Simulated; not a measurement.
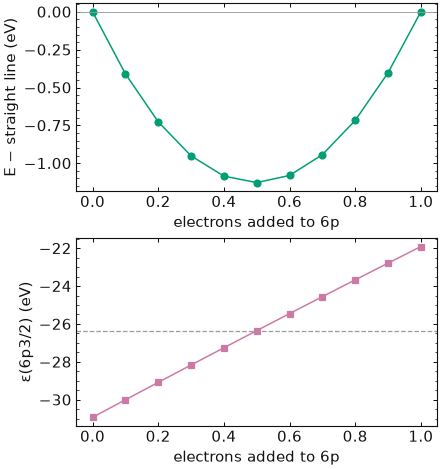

Computed with the in-house radial solver: Dirac Kohn-Sham, LDA (Slater exchange, Perdew-Wang correlation), spin-unpolarised, spherical densities, finite nucleus. The occupation of the 6p shell is varied from At³⁺ ([Xe] 4f14 5d10 6s2 6p2 (6p1/2: 2)) to At²⁺ ([Xe] 4f14 5d10 6s2 6p3 (6p1/2: 2, 6p3/2: 1)), with spherical fractional occupations. The plot shows the total energy less the straight line between the end points, and the eigenvalue of 6p3/2 (the dashed line is minus the energy to take the whole electron out).

What does the shape say about the method?

The curve is convex (below the straight line), with the largest deviation among the points computed, −1.13 eV, at 0.5. The end points differ by 26.4 eV, the energy to take the electron out. The eigenvalue, which is the slope of the energy (Janak's theorem), moves from −30.9 eV at 0 to −21.9 eV at 1; for a straight line it would stay constant, and a parabola would sag by an eighth of this change, scaled to a whole electron, 1.13 eV. Convexity is the mark of the delocalisation error, which puts fractional charges too low; for p, d and f shells the spherical spreading of the fraction adds to it.

Time and hardware: 11 timed runs behind this took 0.13 to 0.14 s of wall time each (median 0.14 s), on one thread (processor not recorded).
